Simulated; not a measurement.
# How the atoms sit in Al₃GaN₄

Al₃GaN₄ (space group P3m1, No. 156), with a = 3.151 Å and c = 10.162 Å. This is the relaxed structure, by PBE.

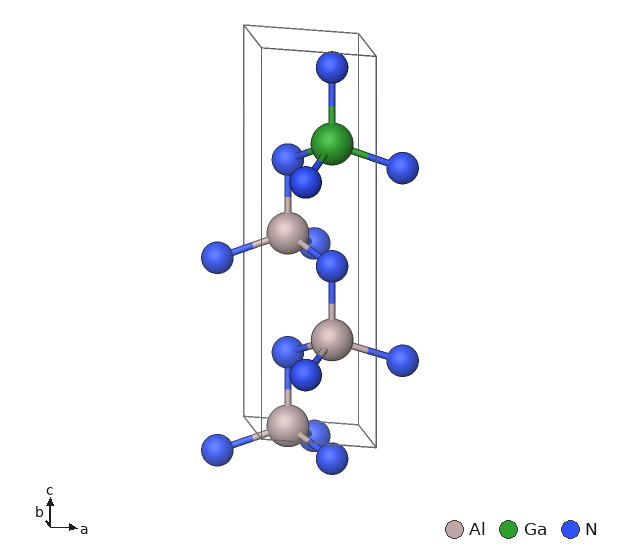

The frame is the conventional cell. Atoms beyond the cell are drawn where they complete the neighbours of those inside.

**How many N atoms surround each Al, and how are they arranged?** Four N, at the corners of a tetrahedron, 1.91 Å away.

**By how many N atoms is Ga surrounded, and in which shape?** Four N, at the corners of a tetrahedron, 1.94–1.99 Å away.

The structure was constructed for the calculation and doesn't come from an experiment.

Run time: 2.2 s on 8 threads of Intel Xeon Platinum 8488C (Sapphire Rapids), shared host (cell relaxation, PBE, Al3GaN4, 8 atoms, k-mesh 9×9×2, cutoff 420 eV).
